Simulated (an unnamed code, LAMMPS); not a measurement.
# Liquid acetonitrile at 298 K (114 atoms): cost and accuracy of settings, part 2 of 3

One fixed geometry of liquid acetonitrile at 298 K (114 atoms) is solved on a ladder of settings. A setting counts as converged where the r.m.s. difference of forces stays under 1 % of the r.m.s. force.

unnamed code; Kohn-Sham DFT, PBE+D4, PAW (set soft_2), plane waves.

The cell: 38 C, 19 N and 57 H. The network of contacts between molecules at the start is that of the classical potential that made the cell. The density was typed from a rule of thumb and may lie off the real one at this temperature. Only the Γ point is sampled in the main run, in a cell whose shortest periodic width is 12 Å.

So far. Step 4 (Functional r2SCAN+D4 (500 eV)): Forces differ from the reference by 310 meV/Å r.m.s., 31 % of their size; the pressure by -1.4 GPa and the gap by +0.54 eV. It took 49 s and 11 cycles; the reference's time can't be set against it, since the two runs asked for unlike analyses.

### Step 5. Support functions high

With localised support functions most steps grow linearly with size, though the diagonalisation grows faster unless the density matrix is cut; this run measures error and cost at this size.

This step: Kohn-Sham DFT, PBE+D4, PAW (set soft_2), localised support functions (high) (unnamed code).

Input file input.yaml:

```yaml
crystal:
  lattice:
    - [11.83169, 0.0, 0.0]
    - [0.0, 11.83169, 0.0]
    - [0.0, 0.0, 11.83169]
  atoms:
    [... the 114 atom lines of step 3 ...]
kpoints:
  mp_grid: { grid: [1, 1, 1] }
hamiltonian:
  xc: pbe
  dispersion: d4
scf:
  occupations: { method: fixed }
  eigensolver: { kind: { support_functions: { accuracy: high } } }
  max_iter: 150
output:
  forces: true
  stress: true
  populations: true
  dos:
    method: { smearing: { sigma: 0.08 } }
    de: 0.1
    projected: { site_lists: { C: [C], H: [H], "N": ["N"] } }
  eigenvalues: true
```

Command:

```
$ dft run input.yaml --threads 4 --pin off --max-ram 8192MiB --backend cpu --events-out ev --progress --plain --runs-dir out
```

Numbers of over 12 decimals in the logs are rounded to 6 here.

Log:

```text
Warning: scf.eigensolver.kind.support_functions: disabling space-group detection — the functions' gradient is summed over unrotated k-points, so no spatial operation reduces the k-mesh or symmetrises the density; time reversal is kept, so that k and −k are solved as one point where they differ and the mesh holds both, and exact exchange and, on two spinor components, a DFT+U term hold to it where the run has them: [...]
settings of this run that can trade accuracy for cost: scf.eigensolver.kind.support_functions [...]
[...]
Crystal: 114 atoms, lattice volume = 1656.305 Å³
Basis set: ecut = 420 eV, 32423 PW (Γ), exchange–correlation on 180×180×180 points (8 copies of the dense FFT grid, shifted against one another)
Bands: 183, of which v1, the nominal top of the filled ones, is band 152 counted from 1 (151 counted from 0)
Symmetry: 1 space group operations
k-points: 1
[...]
SCF iter   1: F=—  HF=-17768.664065 eV  |F-HF|=—  |Δ(HF+E_count)|=         —  Δρ=8.83e-2  dr2=1.42e2  ethr=1.00e-1
[...]
SCF iter  18: F=—  HF=-17737.250534 eV  |F-HF|=—  |Δ(HF+E_count)|=   1.06e-4  Δρ=7.84e-7  dr2=1.70e-8  ethr=1.38e-11  κ⁻¹=4.2e-5(r=7)
SCF iter  19: F=-17737.250605 eV  HF=-17737.250605 eV  |F-HF|=1.79e-9  |Δ(HF+E_count)|=   7.15e-5  Δρ=3.00e-7  dr2=3.42e-9  ethr=5.58e-12
SCF 1 converged in 19 iterations: F = -17737.251444 eV  dr2 = 3.42e-9
[...]
output.dos: on the support functions the solved levels are converged up to 6.609 eV from the Fermi level, so that the curves end at 6.102 eV, below the run's highest bands: a larger scf.n_extra_bands or scf.max_iter (beside forces or a stress its default or more) can extend them
SCF converged after 19 iterations
Stability not checked: this state was not tested for a lower state beside it, because the mixer in use, unlike msr1, does not test its closes by its own steps (another_mixer; see scf.mixing.algorithm and scf.lower_state_search)
Free energy (F): -17737.251444 eV
[...]
Internal energy: -17737.251444 eV  (E = F + TS)
E sigma→0 (E₀):  -17737.251444 eV
Fermi energy:    -3.451411 eV
[...]
Σ components = -17737.251444   (vs F -17737.251444, Δ=0.00e0)
--- Forces (eV/Å), atoms counted from 1 ---
  atom   1  C     -2.01959072     0.66707435     0.92535389
  atom   2  C      0.79798456    -1.63696905     0.11382883
  atom   3  N     -0.67303878     1.99516490    -0.15160588
  atom   4  H      1.00692523    -0.54890650     0.36193685
[...]
atom 114  H      0.14790330     0.63274039     1.17519484
  max |Σ_I F_I| component: 6.46e-4 eV/Å
--- Stress (GPa, compression-positive) ---
       -0.718171       0.363074      -0.250821
        0.363074      -1.165333      -0.196532
       -0.250821      -0.196531       0.744933
  P = ⅓ Tr σ = -0.3795 GPa (-3.795 kbar)
--- Band table (eV) ---
[...]
--- Löwdin populations: 114 sites ---
  site symbol       q [e]
     0      C      4.4878
     1      C      3.7663
     2      N      5.2314
[...]
113      H      0.7466
  spilling = 0.016069 (of n_electrons = 304.000000)
[...]
```

Run time: 4.2 min. Hardware: 4 threads of Arm Neoverse V2, shared host; peak memory 4.8 GiB; 17 min of CPU time.

The program notes that the band table was not solved further than the SCF left it and it switched symmetry off.

Keys that differ from the reference: support_functions.accuracy = "high" and scf.max_iter = 150.

Forces differ from the reference by 6.7 meV/Å r.m.s., 0.67 % of their size, within a tolerance of 1 %; the energy by -3.7 meV/atom and the pressure by -0.031 GPa. It took 4.2 min and 19 cycles; the reference's time can't be set against it, since the two runs asked for unlike analyses.

### Step 6. Cutoff 600 eV

The basis is enlarged, to see how much basis error the reference still holds. It goes from 420 to 600 eV.

This step: Kohn-Sham DFT, PBE+D4, PAW (set soft_2), plane waves (unnamed code).

input.yaml, as its differences from that of step 5:

```diff
@@ -14,4 +14,2 @@
   occupations: { method: fixed }
-  eigensolver: { kind: { support_functions: { accuracy: high } } }
-  max_iter: 150
 output:
@@ -25 +23,3 @@
   eigenvalues: true
+basis:
+  ecutwfc: "600 eV"
```

Log:

```text
[...]
Crystal: 114 atoms, lattice volume = 1656.305 Å³
Basis set: ecut = 600 eV, 55467 PW (Γ), exchange–correlation on 192×192×192 points (8 copies of the dense FFT grid, shifted against one another)
Bands: 266, of which v1, the nominal top of the filled ones, is band 152 counted from 1 (151 counted from 0)
Symmetry: 1 space group operations
[...]
k-points: 1
[...]
SCF iter   1: F=—  HF=-17737.134322 eV  |F-HF|=—  |Δ(HF+E_count)|=         —  Δρ=3.35e-3  dr2=2.45e-1  ethr=1.77e-3  ⟨swp⟩=5.0  Hψ=915  notcnv=0  defer=105
[...]
SCF iter  10: F=—  HF=-17737.183100 eV  |F-HF|=—  |Δ(HF+E_count)|=   1.23e-7  Δρ=2.65e-6  dr2=1.47e-7  ethr=3.29e-11  ⟨swp⟩=16.0  Hψ=2079  notcnv=0
SCF iter  11: F=-17737.183100 eV  HF=-17737.183100 eV  |F-HF|=1.99e-8  |Δ(HF+E_count)|=   6.50e-9  Δρ=1.26e-6  dr2=3.22e-8  ethr=3.29e-11  ⟨swp⟩=5.0  Hψ=870  notcnv=0
SCF 1 converged in 11 iterations: F = -17737.183100 eV  dr2 = 3.22e-8
[...]
SCF converged after 11 iterations
Free energy (F): -17737.183100 eV
[...]
Internal energy: -17737.183100 eV  (E = F + TS)
E sigma→0 (E₀):  -17737.183100 eV
Fermi energy:    -3.451279 eV
[...]
Σ components = -17737.183100   (vs F -17737.183100, Δ=0.00e0)
--- Forces (eV/Å), atoms counted from 1 ---
  atom   1  C     -2.01941991     0.66663881     0.92541185
  atom   2  C      0.79735847    -1.63441692     0.11348214
  atom   3  N     -0.67232390     1.99120666    -0.15091463
  atom   4  H      1.00572560    -0.54835092     0.36123499
[...]
atom 114  H      0.14832634     0.63216556     1.17386191
  max |Σ_I F_I| component: 1.20e-4 eV/Å
--- Stress (GPa, compression-positive) ---
       -0.712456       0.361865      -0.251333
        0.361865      -1.156777      -0.197526
       -0.251334      -0.197526       0.752284
  P = ⅓ Tr σ = -0.3723 GPa (-3.723 kbar)
--- Band table (eV) ---
[...]
--- Löwdin populations: 114 sites ---
  site symbol       q [e]
     0      C      4.4877
     1      C      3.7664
     2      N      5.2314
[...]
113      H      0.7466
  spilling = 0.016067 (of n_electrons = 304.000000)
```

Wall time 25 s (4 threads); peak memory 2.5 GiB; 96 s of CPU time.

Forces differ from the reference by 5.4 meV/Å r.m.s., 0.54 % of their size, within a tolerance of 1 %; the energy by -3.1 meV/atom and the pressure by -0.024 GPa. It took 25 s and 11 cycles; the reference's time can't be set against it, since the two runs asked for unlike analyses.

### Step 7. K-mesh 2×2×2

Large cells are often run on few k-points; this run checks whether the reference had enough.

input.yaml, as its differences from that of step 6:

```diff
@@ -8,3 +8,3 @@
 kpoints:
-  mp_grid: { grid: [1, 1, 1] }
+  mp_grid: { grid: [2, 2, 2] }
 hamiltonian:
@@ -23,3 +23 @@
   eigenvalues: true
-basis:
-  ecutwfc: "600 eV"
```

Log:

```text
[...]
Crystal: 114 atoms, lattice volume = 1656.305 Å³
Basis set: ecut = 420 eV, 32423 PW (Γ), exchange–correlation on 160×160×160 points (8 copies of the dense FFT grid, shifted against one another)
Bands: 266, of which v1, the nominal top of the filled ones, is band 152 counted from 1 (151 counted from 0)
Symmetry: 1 space group operations
[...]
k-points: 8
[...]
SCF iter   1: F=—  HF=-17736.775843 eV  |F-HF|=—  |Δ(HF+E_count)|=         —  Δρ=3.25e-3  dr2=2.43e-1  ethr=1.77e-3  ⟨swp⟩=5.0  Hψ=7278  notcnv=0  defer=865
[...]
SCF iter  10: F=—  HF=-17736.821663 eV  |F-HF|=—  |Δ(HF+E_count)|=   1.21e-7  Δρ=2.37e-6  dr2=1.18e-7  ethr=3.29e-11  ⟨swp⟩=17.4  Hψ=16468  notcnv=0
SCF iter  11: F=-17736.821663 eV  HF=-17736.821663 eV  |F-HF|=2.60e-8  |Δ(HF+E_count)|=  1.09e-10  Δρ=1.34e-6  dr2=3.72e-8  ethr=3.29e-11  ⟨swp⟩=4.1  Hψ=5820  notcnv=0
SCF 1 converged in 11 iterations: F = -17736.821663 eV  dr2 = 3.72e-8
[...]
SCF converged after 11 iterations
Free energy (F): -17736.821663 eV
[...]
Internal energy: -17736.821663 eV  (E = F + TS)
E sigma→0 (E₀):  -17736.821663 eV
Fermi energy:    -3.451218 eV
[...]
Σ components = -17736.821663   (vs F -17736.821663, Δ=0.00e0)
--- Forces (eV/Å), atoms counted from 1 ---
  atom   1  C     -2.02199090     0.65807930     0.92633269
  atom   2  C      0.79596111    -1.62492102     0.11184978
  atom   3  N     -0.67117039     1.98200484    -0.14938744
  atom   4  H      0.99956826    -0.54655759     0.35790016
[...]
atom 114  H      0.15234380     0.62996699     1.16771787
  max |Σ_I F_I| component: 1.27e-4 eV/Å
--- Stress (GPa, compression-positive) ---
       -0.688680       0.360666      -0.251302
        0.360667      -1.133106      -0.196977
       -0.251302      -0.196977       0.775444
  P = ⅓ Tr σ = -0.3488 GPa (-3.488 kbar)
--- Band table (eV; the first three rows and the last of 8) ---
[...]
--- Löwdin populations: 114 sites ---
  site symbol       q [e]
     0      C      4.4880
     1      C      3.7661
     2      N      5.2314
[...]
113      H      0.7465
  spilling = 0.016079 (of n_electrons = 304.000000)
```

Wall time 2.2 min (4 threads); peak memory 5.7 GiB; 8.7 min of CPU time.

The program notes that it cut back its work space to fit the memory limit.

Forces differ from the reference by 0.52 meV/Å r.m.s., 0.052 % of their size, well within a tolerance of 1 %. It took 2.2 min and 11 cycles; the reference's time can't be set against it, since the two runs asked for unlike analyses.

### Step 8. Support functions low

The cell is solved in localised support functions.

This step: Kohn-Sham DFT, PBE+D4, PAW (set soft_2), localised support functions (low) (unnamed code).

input.yaml, the sections that differ from step 7:

```yaml
kpoints:
  mp_grid: { grid: [1, 1, 1] }
scf:
  occupations: { method: fixed }
  eigensolver: { kind: { support_functions: { accuracy: low } } }
  max_iter: 150
output:
  forces: true
  stress: true
  populations: true
  dos:
    method: { smearing: { sigma: 0.1 } }
    de: 0.1
    projected: { site_lists: { C: [C], H: [H], "N": ["N"] } }
  eigenvalues: true
# crystal, hamiltonian: as in step 7
```

Log:

```text
[...]
Crystal: 114 atoms, lattice volume = 1656.305 Å³
Basis set: ecut = 420 eV, 32423 PW (Γ), exchange–correlation on 160×160×160 points (8 copies of the dense FFT grid, shifted against one another)
Bands: 183, of which v1, the nominal top of the filled ones, is band 152 counted from 1 (151 counted from 0)
Symmetry: 1 space group operations
k-points: 1
[...]
SCF iter   1: F=—  HF=-17768.411524 eV  |F-HF|=—  |Δ(HF+E_count)|=         —  Δρ=8.82e-2  dr2=1.41e2  ethr=1.00e-1
[...]
SCF iter  11: F=—  HF=-17737.245806 eV  |F-HF|=—  |Δ(HF+E_count)|=   7.79e-4  Δρ=3.43e-5  dr2=4.66e-5  ethr=1.18e-7  κ⁻¹=3.3e-5(r=7)
SCF iter  12: F=-17737.247031 eV  HF=-17737.247047 eV  |F-HF|=1.54e-5  |Δ(HF+E_count)|=   1.24e-3  Δρ=2.72e-5  dr2=1.97e-5  ethr=1.53e-8
SCF 1 converged in 12 iterations: F = -17737.252984 eV  dr2 = 1.97e-5
[...]
SCF converged after 12 iterations
[...]
Free energy (F): -17737.252984 eV
[...]
Internal energy: -17737.252984 eV  (E = F + TS)
E sigma→0 (E₀):  -17737.252984 eV
Fermi energy:    -3.452850 eV
[...]
Σ components = -17737.252984   (vs F -17737.252984, Δ=0.00e0)
--- Forces (eV/Å), atoms counted from 1 ---
  atom   1  C     -2.01949194     0.66681298     0.92506109
  atom   2  C      0.79829732    -1.63692404     0.11388533
  atom   3  N     -0.67315668     1.99556499    -0.15113176
  atom   4  H      1.00669492    -0.54902859     0.36203787
[...]
atom 114  H      0.14781523     0.63264575     1.17573583
  max |Σ_I F_I| component: 8.78e-3 eV/Å
--- Stress (GPa, compression-positive) ---
       -0.715688       0.363522      -0.250816
        0.363524      -1.163335      -0.196390
       -0.250824      -0.196402       0.747914
  P = ⅓ Tr σ = -0.3770 GPa (-3.770 kbar)
--- Band table (eV) ---
[...]
--- Löwdin populations: 114 sites ---
  site symbol       q [e]
     0      C      4.4877
     1      C      3.7664
     2      N      5.2313
[...]
113      H      0.7466
  spilling = 0.016070 (of n_electrons = 304.000000)
[...]
```

Wall time 79 s (4 threads); peak memory 2.3 GiB; 5.1 min of CPU time.

Keys that differ from the reference: support_functions.accuracy = "low" and scf.max_iter = 150.

Forces differ from the reference by 7.0 meV/Å r.m.s., 0.70 % of their size, within a tolerance of 1 %; the energy by -3.7 meV/atom and the pressure by -0.029 GPa. It took 79 s and 12 cycles; the reference's time can't be set against it, since the two runs asked for unlike analyses.

### Step 9. R2SCAN+rVV10 (500 eV)

The model changes to r2SCAN+rVV10: the semilocal functional is swapped along with the treatment of dispersion, so the differences belong to both. Besides, the cutoff goes from 420 to 500 eV.

This step: Kohn-Sham DFT, r2SCAN+rVV10, PAW (set soft_2), plane waves (unnamed code).

input.yaml, the sections that differ from step 8:

```yaml
hamiltonian:
  xc: r2scan
  dispersion: rvv10
scf:
  occupations: { method: fixed }
output:
  forces: true
  stress: true
  populations: true
  dos:
    method: { smearing: { sigma: 0.08 } }
    de: 0.1
    projected: { site_lists: { C: [C], H: [H], "N": ["N"] } }
  eigenvalues: true
# crystal, kpoints: as in step 8
```

Log:

```text
[...]
Crystal: 114 atoms, lattice volume = 1656.305 Å³
Basis set: ecut = 500 eV, 42115 PW (Γ), exchange–correlation on 400×400×400 points (64 copies of the dense FFT grid, shifted against one another)
Bands: 266, of which v1, the nominal top of the filled ones, is band 152 counted from 1 (151 counted from 0)
Symmetry: 1 space group operations
[...]
k-points: 1
[... 4 lines on functional and potentials left out ...]
rVV10 density: all electrons in the spheres
[...]
SCF iter   1: F=—  HF=-17763.902729 eV  |F-HF|=—  |Δ(HF+E_count)|=         —  Δρ=6.82e-3  dr2=8.74e-1  dr2_τ=1.14e1  ethr=1.77e-3  ⟨swp⟩=5.0  Hψ=915  notcnv=0  defer=106
[...]
SCF iter  10: F=—  HF=-17762.429325 eV  |F-HF|=—  |Δ(HF+E_count)|=   6.38e-6  Δρ=5.63e-6  dr2=7.06e-7  dr2_τ=7.62e-8  ethr=3.72e-10  ⟨swp⟩=3.0  Hψ=314  notcnv=0  defer=112
SCF iter  11: F=-17762.429326 eV  HF=-17762.429326 eV  |F-HF|=2.97e-7  |Δ(HF+E_count)|=   9.19e-7  Δρ=1.50e-6  dr2=5.94e-8  dr2_τ=7.99e-9  ethr=3.29e-11  ⟨swp⟩=16.0  Hψ=2219  notcnv=0
SCF 1 converged in 11 iterations: F = -17762.429326 eV  dr2 = 5.94e-8
[...]
SCF converged after 11 iterations
Free energy (F): -17762.429326 eV
[...]
Internal energy: -17762.429326 eV  (E = F + TS)
E sigma→0 (E₀):  -17762.429326 eV
Fermi energy:    -3.742289 eV
[...]
Σ components = -17762.429326   (vs F -17762.429326, Δ=0.00e0)
--- Forces (eV/Å), atoms counted from 1 ---
  atom   1  C     -2.00116859     0.83749390     0.90422713
  atom   2  C      0.97171245    -2.35305704     0.21678585
  atom   3  N     -0.82848564     2.84871849    -0.29989410
  atom   4  H      1.18385214    -0.63423420     0.45630853
[...]
atom 114  H      0.10284610     0.72488494     1.37985928
  max |Σ_I F_I| component: 1.42e-4 eV/Å
--- Stress (GPa, compression-positive) ---
       -1.916613       0.551131      -0.187960
        0.551131      -2.775683      -0.065757
       -0.187960      -0.065757      -0.604601
  P = ⅓ Tr σ = -1.7656 GPa (-17.656 kbar)
--- Band table (eV) ---
[...]
--- Löwdin populations: 114 sites ---
  site symbol       q [e]
     0      C      4.4822
     1      C      3.7575
     2      N      5.2487
[...]
113      H      0.7444
  spilling = 0.015987 (of n_electrons = 304.000000)
```

Run time: 2.5 min. Hardware: 4 threads; peak memory 5.3 GiB; 10 min of CPU time.

Keys that differ from the reference: hamiltonian.dispersion = "rvv10" and hamiltonian.xc = "r2scan".

Forces differ from the reference by 290 meV/Å r.m.s., 29 % of their size; the pressure by -1.4 GPa and the gap by +0.43 eV. It took 2.5 min and 11 cycles; the reference's time can't be set against it, since the two runs asked for unlike analyses.

### Step 10. Cost against change

Differences are against the plane-wave reference (Kohn-Sham DFT, PBE+D4, PAW (set soft_2), plane waves), whose r.m.s. force component is 1.00 eV/Å. Energies are set beside the reference only for runs with its functional, potentials and electron count. The program adds a Pulay correction for the finite basis to its stress, so pressure follows the cutoff otherwise than in a code without one. Times are for 4 threads of Arm Neoverse V2, shared host. The reference's time includes ELF and grids, which some other runs skip.

```csv
run,"Δ force, r.m.s. (meV/Å)",share of r.m.s. force (%),Δ energy (meV/atom),Δ pressure (GPa),Δ gap (eV),cycles,time,host memory (GiB)
reference,-,-,-,-,-,11,18 s,1.6
functional r2SCAN+D4 (500 eV),310,30.9,-,-1.45,0.543,11,49 s,4.0
support functions high,6.73,0.670,-3.73,-0.0314,2.0e-4,19,4.2 min,4.8
cutoff 600 eV,5.45,0.542,-3.13,-0.0242,2.0e-4,11,25 s,2.5
k-mesh 2×2×2,0.524,0.0521,0.0404,-6.0e-4,0,11,2.2 min,5.7
support functions low,7.01,0.698,-3.74,-0.0289,0.0015,12,79 s,2.3
r2SCAN+rVV10 (500 eV),290,28.8,-,-1.42,0.431,11,2.5 min,5.3
```

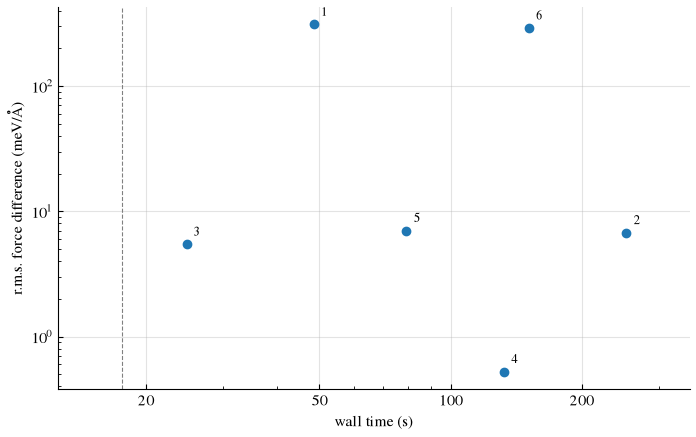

Force difference from the reference against wall time; the dashed line marks the reference's time. Points: 1 functional r2SCAN+D4 (500 eV); 2 support functions high; 3 cutoff 600 eV; 4 k-mesh 2×2×2; 5 support functions low; 6 r2SCAN+rVV10 (500 eV).

(Part 2 of 3 ends here.)

[Logs are printed without paths, hosts, clocks, repeated set-up lines and the standing remarks that a program may print on its own settings, such as how far it seeks lower states.]

[Hosts, paths, dates, database ids (printed as entryN), source tags and the programs' standing remarks are cut or masked in the printed files.]
